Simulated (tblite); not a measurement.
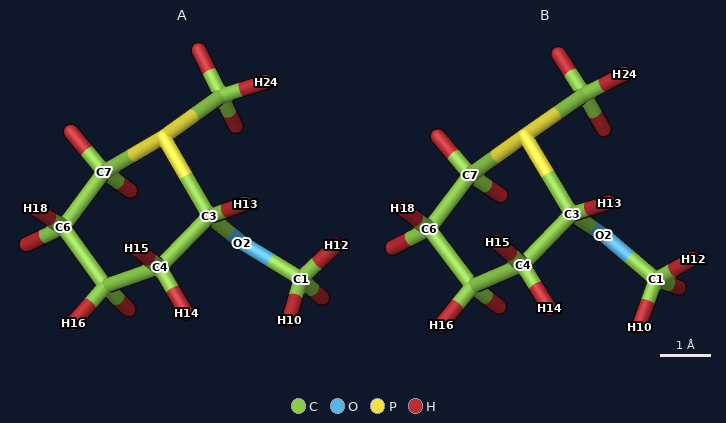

Two geometries of C7H15OP, drawn at one scale. One is the start of a relaxation, the other its converged end. Style: stick. Shown at a tilt.

Computed with tblite, GFN2-xTB geometry optimisation, gas phase. 

Which geometry has the lower energy?

Structure B is the relaxed one. After 95 geometry steps the energy has fallen by 3.16 kcal/mol. An H atom moves most after the best rigid fit: 0.48 Å. By element the largest moves are H 0.48 Å, C 0.19 Å, O 0.17 Å, P 0.05 Å. Near-neighbour distances that change, for instance: C–O 1.443 → 1.410 Å, C–P 1.825 → 1.848 Å, C–H 1.108 → 1.093 Å, C–H 1.093 → 1.105 Å. Among the angles between lasting bonds that change: O–C–P 113.8° → 108.8°, O–C–C 109.3° → 113.5°, P–C–H 104.6° → 107.7°.

The GFN2-xTB geometry optimisation behind this (24 atoms in its input) took 0.69 s on one thread of Arm Neoverse V2, with a peak memory of 0.18 GiB. The host was shared with other jobs, which can slow a run.
